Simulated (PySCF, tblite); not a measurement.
# H₇SSeSi₄ radical: geometry, infrared bands and EPR parameters

Aim: predict the infrared bands and EPR parameters of H₇SSeSi₄ radical (`S[Si@H]1[SiH2][SiH][SiH2][Se]1`).

The runs use tblite 0.8.0 and PySCF 2.14.0, with density-fitted response routines of our own; the level of theory stands in each step. All values are computed, except where a source is named. Atoms count from 0, in the outputs and in this text.

## 1. The molecule as given

13 atoms, charge 0, multiplicity 2; geometry from: force field or distance geometry start.

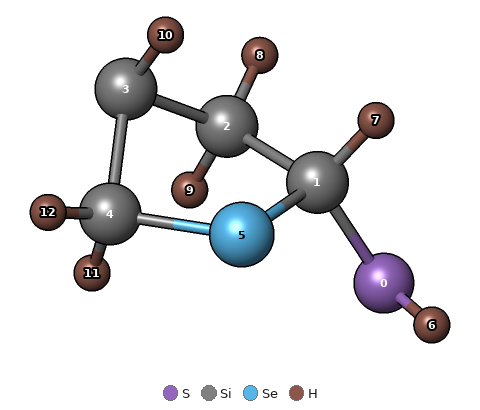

The starting geometry (sulfur purple, silicon grey, selenium blue, hydrogen brown), atoms numbered.

## 2. Optimising the geometry with GFN2-xTB

What the job is given:

```
{"job": {"kind": "relax", "xc": "GFN2-xTB", "basis": "xTB"}, "charge": 0, "multiplicity": 2}
S      3.054400    -0.660400    -0.390600
Si     1.279000     0.583600    -0.299400
Si    -0.328700    -0.263100    -1.572000
Si    -2.148000     0.347200    -0.393500
Si    -1.499300    -0.508200     1.600100
Se     0.472800     0.581500     1.852500
H      3.982600    -0.220600     0.555100
H      1.603300     1.963200    -0.682300
H     -0.346900     0.284400    -2.922900
H     -0.311200    -1.733200    -1.531900
H     -2.067700     1.810500    -0.251400
H     -1.228300    -1.929800     1.358300
H     -2.466300    -0.254700     2.660300
```

Command:

```sh
$ OMP_NUM_THREADS=1 python probes_run.py task.json out
```

The driver reads the jobs from task.json and runs them one after another.

The program printed:

```text
step      E/eV     max force
  0    -459.44796    1.977
  1    -459.59407    0.844
  2    -459.69108    0.541
  3    -459.73101    0.615
  4    -459.79297    0.541
  5    -459.82530    0.533
  6    -459.85629    0.462
  7    -459.89945    0.609
  8    -459.94433    0.716
  9    -459.98295    0.640
 10    -460.00657    0.405
 11    -460.01445    0.231
 12    -460.01893    0.175
 13    -460.02351    0.251
 14    -460.03003    0.335
 15    -460.03894    0.323
 16    -460.04832    0.256
 17    -460.05647    0.263
 18    -460.06252    0.217
 19    -460.06656    0.204
 20    -460.07020    0.211
 21    -460.07396    0.193
 22    -460.07786    0.204
 23    -460.08296    0.233
 24    -460.08941    0.248
 25    -460.09508    0.259
 26    -460.09893    0.180
 27    -460.10189    0.153
 28    -460.10537    0.186
 29    -460.11186    0.251
 30    -460.12198    0.363
 31    -460.13126    0.306
 32    -460.13708    0.152
 33    -460.14030    0.154
 34    -460.14258    0.154
 35    -460.14684    0.192
 36    -460.15464    0.278
 37    -460.16440    0.270
 38    -460.17016    0.188
 39    -460.17306    0.157
 40    -460.17517    0.113
 41    -460.17749    0.112
 42    -460.18190    0.168
 43    -460.18960    0.244
 44    -460.19818    0.288
 45    -460.20432    0.251
 46    -460.21000    0.154
 47    -460.20797    0.276
 48    -460.21445    0.112
 49    -460.21619    0.131
 50    -460.22136    0.208
 51    -460.22697    0.245
 52    -460.23722    0.265
 53    -460.24914    0.222
 54    -460.25889    0.141
 55    -460.26140    0.273
 56    -460.26292    0.196
 57    -460.26658    0.110
 58    -460.26841    0.129
 59    -460.27334    0.165
 60    -460.27751    0.152
 61    -460.28264    0.139
 62    -460.28609    0.107
 63    -460.28806    0.098
 64    -460.28889    0.098
 65    -460.28956    0.074
 66    -460.29022    0.076
 67    -460.29096    0.067
 68    -460.29219    0.084
 69    -460.29321    0.088
 70    -460.29475    0.086
 71    -460.29607    0.077
 72    -460.29696    0.068
 73    -460.29746    0.069
 74    -460.29793    0.073
 75    -460.29869    0.082
 76    -460.29963    0.096
 77    -460.30061    0.096
 78    -460.30136    0.071
 79    -460.30183    0.050
 80    -460.30211    0.034
 81    -460.30235    0.043
 82    -460.30260    0.035
 83    -460.30289    0.038
 84    -460.30309    0.040
 85    -460.30329    0.034
 86    -460.30347    0.024
 87    -460.30361    0.024
 88    -460.30374    0.026
 89    -460.30391    0.042
 90    -460.30412    0.048
 91    -460.30435    0.040
 92    -460.30455    0.027
 93    -460.30472    0.029
 94    -460.30486    0.029
 95    -460.30497    0.025
 96    -460.30506    0.024
 97    -460.30518    0.025
 98    -460.30536    0.031
 99    -460.30562    0.041
100    -460.30597    0.047
101    -460.30640    0.054
102    -460.30687    0.052
103    -460.30735    0.046
104    -460.30784    0.052
105    -460.30828    0.053
106    -460.30860    0.054
107    -460.30777    0.189
108    -460.30903    0.036
109    -460.30922    0.037
110    -460.30963    0.037
111    -460.30975    0.033
112    -460.30999    0.022
113    -460.31008    0.019
114    -460.31017    0.024
115    -460.31024    0.030
116    -460.31036    0.036
117    -460.31052    0.035
118    -460.31071    0.037
119    -460.31088    0.037
120    -460.31102    0.032
121    -460.31118    0.034
122    -460.31141    0.041
123    -460.31173    0.045
124    -460.31206    0.042
125    -460.31228    0.028
126    -460.31193    0.170
127    -460.31250    0.035
128    -460.31257    0.031
129    -460.31286    0.031
130    -460.31313    0.046
131    -460.31375    0.065
132    -460.31439    0.061
133    -460.31492    0.044
134    -460.31521    0.029
135    -460.31533    0.035
136    -460.31546    0.041
137    -460.31569    0.044
138    -460.31615    0.062
139    -460.31683    0.074
140    -460.31781    0.079
141    -460.31898    0.080
142    -460.32004    0.071
143    -460.32062    0.072
144    -460.32100    0.050
145    -460.32119    0.035
146    -460.32135    0.035
147    -460.32187    0.037
148    -460.32238    0.044
149    -460.32316    0.064
150    -460.32393    0.061
151    -460.32479    0.042
152    -460.32516    0.064
153    -460.32551    0.031
154    -460.32565    0.027
155    -460.32578    0.025
156    -460.32588    0.025
157    -460.32603    0.028
158    -460.32623    0.032
159    -460.32651    0.040
160    -460.32684    0.037
161    -460.32725    0.047
162    -460.32755    0.038
163    -460.32769    0.031
164    -460.32780    0.024
165    -460.32788    0.031
166    -460.32795    0.021
167    -460.32798    0.019
168    -460.32804    0.018
169    -460.32810    0.023
170    -460.32819    0.021
171    -460.32827    0.016
172    -460.32833    0.011
173    -460.32835    0.008
```

Relaxation path: (not every step is listed)

```
step  energy from step 0 (eV)  largest force (eV/Å)
   0                   0.0000                1.9767
   1                  -0.1461                0.8445
   2                  -0.2431                0.5407
   3                  -0.2831                0.6146
   4                  -0.3450                0.5407
   5                  -0.3773                0.5329
   6                  -0.4083                0.4617
   7                  -0.4515                0.6088
   8                  -0.4964                0.7160
  24                  -0.6414                0.2479
  40                  -0.7272                0.1131
  56                  -0.8150                0.1955
  72                  -0.8490                0.0684
  88                  -0.8558                0.0262
 104                  -0.8599                0.0524
 120                  -0.8631                0.0323
 136                  -0.8675                0.0406
 152                  -0.8772                0.0641
 168                  -0.8801                0.0177
 169                  -0.8801                0.0227
 170                  -0.8802                0.0207
 171                  -0.8803                0.0160
 172                  -0.8804                0.0108
 173                  -0.8804                0.0081
```

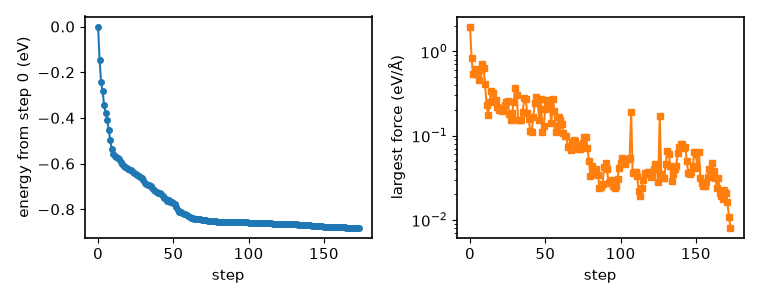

Energy and largest force along the relaxation.

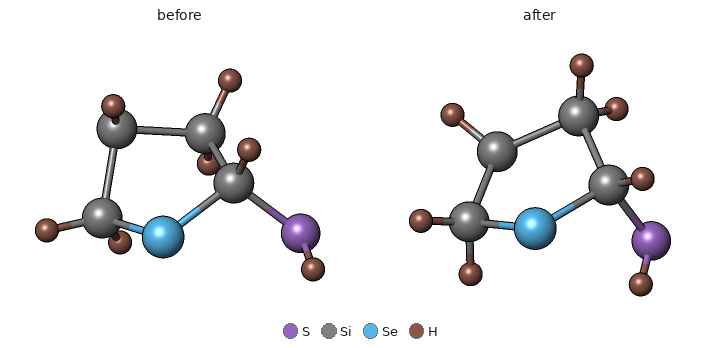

Before and after, at one scale.

Distances of close pairs at the start and the end, largest changes first:

```
   bond  before (Å)  after (Å)  change (Å)
Si1–Si2       2.218      2.343      +0.124
Si4–Se5       2.267      2.344      +0.077
  S0–H6       1.396      1.322      -0.074
Si2–Si3       2.252      2.321      +0.069
Si3–Si4       2.264      2.322      +0.057
Si1–Se5       2.298      2.319      +0.021
 Si2–H8       1.458      1.472      +0.014
 Si1–H7       1.468      1.458      -0.010
```

The final coordinates are the input of the step that follows.

## 3. Harmonic vibrations with GFN2-xTB

What the job is given:

```
{"job": {"kind": "ir", "xc": "GFN2-xTB", "basis": "xTB"}, "charge": 0, "multiplicity": 2}
S      2.606846    -1.238523    -0.309639
Si     1.494390     0.625350    -0.361422
Si    -0.260503     0.280699    -1.874522
Si    -1.857333    -0.631245    -0.457849
Si    -1.365481    -0.238489     1.776760
Se     0.609976     1.022919     1.745607
H      3.025157    -1.124367     0.939194
H      2.502883     1.676527    -0.432962
H     -0.484060     1.549388    -2.586457
H      0.170743    -0.665668    -2.909960
H     -3.284874    -0.386661    -0.739158
H     -0.990683    -1.450606     2.511100
H     -2.171450     0.581162     2.681579
```

The program printed:

```text
mode    cm-1     km/mol
  1      26.1      2.02
  2      50.6      0.35
  3      94.8      3.82
  4     107.4      7.58
  5     142.5      0.52
  6     167.3     15.37
  7     173.8     16.95
  8     261.2     15.79
  9     281.9      9.64
 10     302.8     26.14
 11     330.4      9.39
 12     361.1     47.00
 13     400.4     15.49
 14     412.5     12.01
 15     452.8    121.80
 16     468.9     35.22
 17     481.3     57.83
 18     505.0     55.97
 19     551.4     17.66
 20     558.8    153.13
 21     588.7     94.53
 22     645.3    420.33
 23     665.7    182.75
 24     685.6    120.44
 25     796.0    357.70
 26     815.2    179.15
 27    2123.8    340.88
 28    2152.1    252.92
 29    2200.8    162.82
 30    2210.1    233.09
 31    2239.7    199.37
 32    2265.5    219.72
 33    2480.7     57.68
```

The strongest bands and the atoms that carry them (share of the mass-weighted mode):

```
cm⁻¹  km/mol                        atoms
 645   420.3  H11 30 %, H7 30 %, H12 20 %
 666   182.8             H7 61 %, H6 12 %
 796   357.7           H11 46 %, H12 46 %
2124   340.9                     H10 96 %
2152   252.9                      H8 95 %
2210   233.1           H11 83 %, H12 13 %
2240   199.4           H12 83 %, H11 14 %
2266   219.7                      H7 96 %
```

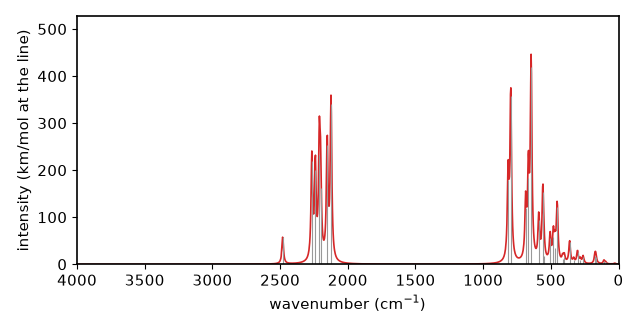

The infrared spectrum from these modes, unscaled. Lines are broadened to a width of 14 cm⁻¹ (Lorentzian).

## 4. EPR parameters: B3LYP/def2-TZVP-core+pcH-1

Same as in step 3 but for these lines:

```diff
@@ -1,2 +1,2 @@
-{"job": {"kind": "ir", "xc": "GFN2-xTB", "basis": "xTB"}, "charge": 0, "multiplicity": 2}
+{"job": {"kind": "epr", "basis": "pcH-1"}, "charge": 0, "multiplicity": 2}
 S      2.606846    -1.238523    -0.309639
```

With the program's defaults for keys left out, this is: UKS B3LYP, def2-TZVP-core on Se, pcH-1 on H S Si, non-relativistic, mean-field spin-orbit, GIAO.

The program printed:

```text
UKS, coarse grid
  cycle   1  E = -3962.01561301  |g| = 1.45e+00
  cycle   2  E = -3962.02249272  |g| = 5.08e-01
  cycle   3  E = -3962.04762483  |g| = 2.56e-01
  cycle   4  E = -3962.07441010  |g| = 8.17e-02
  cycle   5  E = -3962.07775768  |g| = 1.17e-02
  cycle   6  E = -3962.07781554  |g| = 4.24e-03
  cycle   7  E = -3962.07782469  |g| = 9.24e-04
UKS, final grid
  cycle   1  E = -3962.07796038  |g| = 1.12e-03
  cycle   2  E = -3962.07795957  |g| = 1.72e-03
  cycle   3  E = -3962.07796124  |g| = 1.36e-04
  cycle   4  E = -3962.07796125  |g| = 3.68e-05
  cycle   5  E = -3962.07796125  |g| = 2.28e-05
E = -3962.07796125 Eh   <S^2> = 0.7530 (exact 0.7500)
g shifts (ppm)      1          2          3
  rmc          -127       -127       -127
  gc             15         32         33
  oz_so       -4461       2231       4640
  total       -4572       2136       4547
hyperfine (MHz)  atom isotope    a_iso     a_fc   dipolar eigenvalues
    0   33S       0.47       0.52     -0.59     -0.53      1.13
    1  29Si      -6.05      -6.12     -1.00      0.26      0.74
    2  29Si     -22.62     -22.70     -4.99      1.66      3.33
    3  29Si    -326.23    -327.24   -171.80     85.55     86.24
    4  29Si     -13.33     -13.19     -4.54      2.08      2.46
    5  77Se      -4.91      -4.97    -15.95    -15.11     31.06
    6    1H       0.04       0.04     -0.64     -0.35      1.00
    7    1H       1.08       1.08     -0.64     -0.41      1.05
    8    1H      52.81      52.82     -1.85     -0.74      2.59
    9    1H      11.92      11.92     -2.25     -1.28      3.53
   10    1H      -9.78      -9.80    -10.13      2.25      7.89
   11    1H      10.49      10.49     -2.04     -1.35      3.40
   12    1H      32.09      32.09     -1.68     -0.98      2.66
```

Run time: 5.4 min. Hardware: 1 thread of Arm Neoverse V1, shared host; peak memory 1.6 GiB.

Principal g values 1.99775, 2.00446, 2.00687; g(iso) = 2.00302, against 2.00232 for a free electron.

Hyperfine couplings, nucleus by nucleus at this fixed geometry (no averaging over rotations):

```
nuclei  isotope  a(iso) (MHz)  a(iso) (G, at g = 2.0023)  largest dipolar term (MHz)
   Si3     29Si        -326.2                     -116.4                      -171.8
    H8       1H          52.8                       18.8                         2.6
   H12       1H          32.1                       11.5                         2.7
   Si2     29Si         -22.6                       -8.1                        -5.0
   Si4     29Si         -13.3                       -4.8                        -4.5
    H9       1H          11.9                        4.3                         3.5
   H11       1H          10.5                        3.7                         3.4
   H10       1H          -9.8                       -3.5                       -10.1
   Si1     29Si          -6.1                       -2.2                        -1.0
   Se5     77Se          -4.9                       -1.8                        31.1
    H7       1H           1.1                        0.4                         1.1
    S0      33S           0.5                        0.2                         1.1
    H6       1H           0.0                        0.0                         1.0
```

Mulliken spin populations:

S0 0.00; Si1 0.00; Si2 -0.01; Si3 0.96; Si4 -0.01; Se5 0.03; H6 0.00; H7 0.00; H8 0.03; H9 0.00; H10 -0.02; H11 0.00; H12 0.02

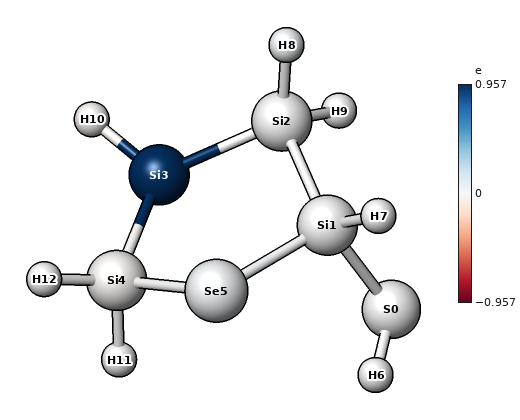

Mulliken spin populations, as colours on the atoms.

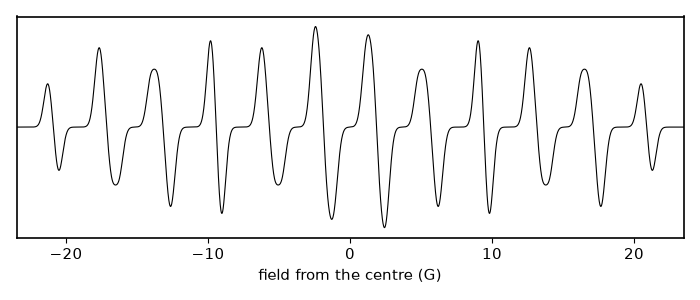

First-order isotropic spectrum (first derivative, main isotopes with spin only, couplings over 0.8 MHz, Gaussian width 0.3 G; couplings of the frozen geometry, rotation of groups not averaged beyond the rows shown).

The fields below are evaluated on a grid from the run's orbitals.

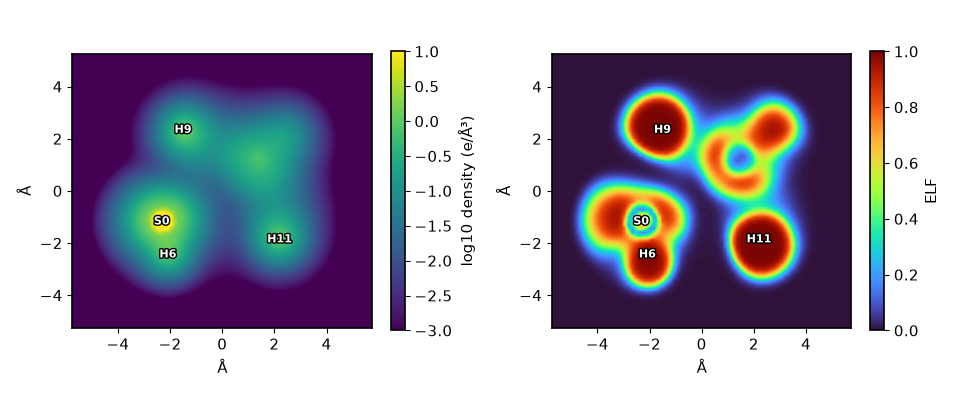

Density (left) and ELF (right) in a plane through or near 4 of the atoms.

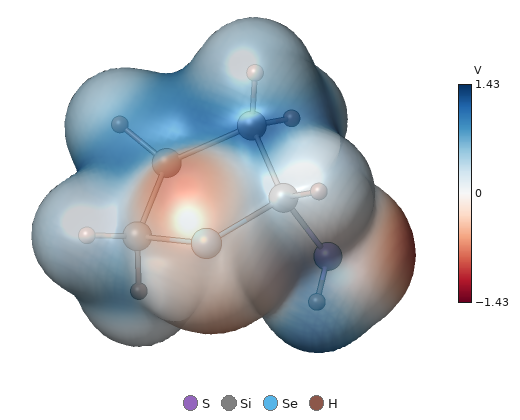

The potential that a unit positive charge feels on the 0.002 e/bohr³ surface, from -0.84 V near S0 to 1.43 V near Si4.

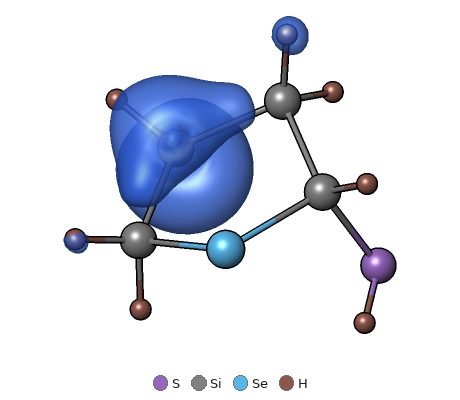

Spin density at ±0.02 e/Å³ (alpha excess blue, beta excess red).

## 5. Outcome

| quantity | value |
| --- | --- |
| strongest single infrared mode (GFN2-xTB) | 645 cm⁻¹, 420 km/mol |
| zero-point energy (GFN2-xTB) | 37.2 kcal/mol |
| g(iso) (B3LYP) | 2.00302 |
| ⟨S²⟩ | 0.753 (exact 0.75) |
| largest a(iso) | 29Si on Si3, -326.2 MHz |
| potential on the surface of density 0.002 e/bohr³, 1st and 99th percentile | -0.84 V and 1.43 V |

What this shows: Over 173 steps the energy fell by 0.880 eV; of the close pairs, Si1–Si2 changed most, 2.218 to 2.343 Å. No mode is imaginary among the 33: a minimum at this level. The strongest single mode, at 645 cm⁻¹, is carried by H11, H7, H12. Unscaled tight-binding wavenumbers are off by several per cent, some by more. Its intensities can rank the bands wrongly. Si3 carries the largest spin population, 0.96 e. The isotropic g lies 0.7 ppt above the free-electron value. The hyperfine terms hold no scalar relativity, which the heavier nuclei need. The conformer search found further structures of the same energy, which may be mirror or relabelled copies of this one.
